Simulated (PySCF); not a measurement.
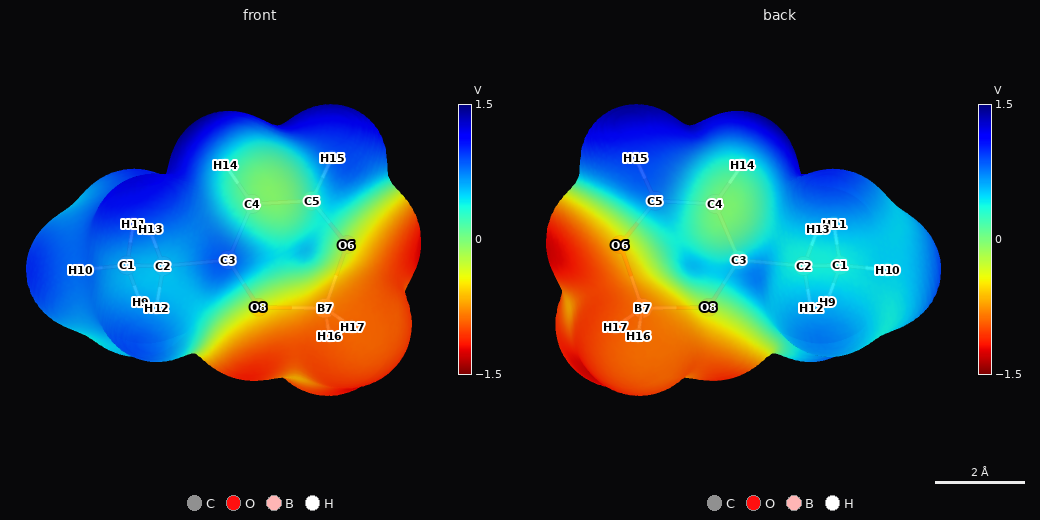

Figure 1: C5H9BO2 (SMILES CCC1=CC=[O+][BH2-]O1). The electrostatic potential painted on the density surface at 0.002 e/bohr³, seen from the front and from behind; the colour scale runs from red (negative) to blue (positive).

Geometry: GFN2-xTB.

The calculation used PySCF, PBE0/pcSseg-1, SCF density, gas phase, non-relativistic.

```xyz
17

C    -2.2675   -0.0916   -0.7707
C    -1.4153   -0.8667    0.2386
C    -0.0139   -0.3189    0.2388
C     0.2743    0.8599    0.9406
C     1.5712    1.3394    0.8882
O     2.5223    0.8125    0.2469
B     2.3050   -0.4688   -0.5806
O     0.8462   -0.9497   -0.4368
H    -1.8460   -0.1843   -1.7686
H    -3.2799   -0.4869   -0.7830
H    -2.3095    0.9627   -0.5080
H    -1.3829   -1.9199   -0.0428
H    -1.8474   -0.7703    1.2356
H    -0.4826    1.3645    1.5118
H     1.8292    2.2467    1.4398
H     2.4822   -0.1997   -1.7259
H     3.0076   -1.3168   -0.1337
```

> Describe the electrostatic potential map.

The most negative region (about −1.3 V) lies over O6, the most positive (about +1.4 V) over H14 and H15. O6 is a likely acceptor of a hydrogen bond.

Run time: the PBE0/pcSseg-1 NMR shielding run behind this (17 atoms in its input) took 1.7 min of wall time on one thread of Intel Xeon at 2.5 GHz, with a peak memory of 0.82 GiB. The host was shared with other jobs, which can slow a run.
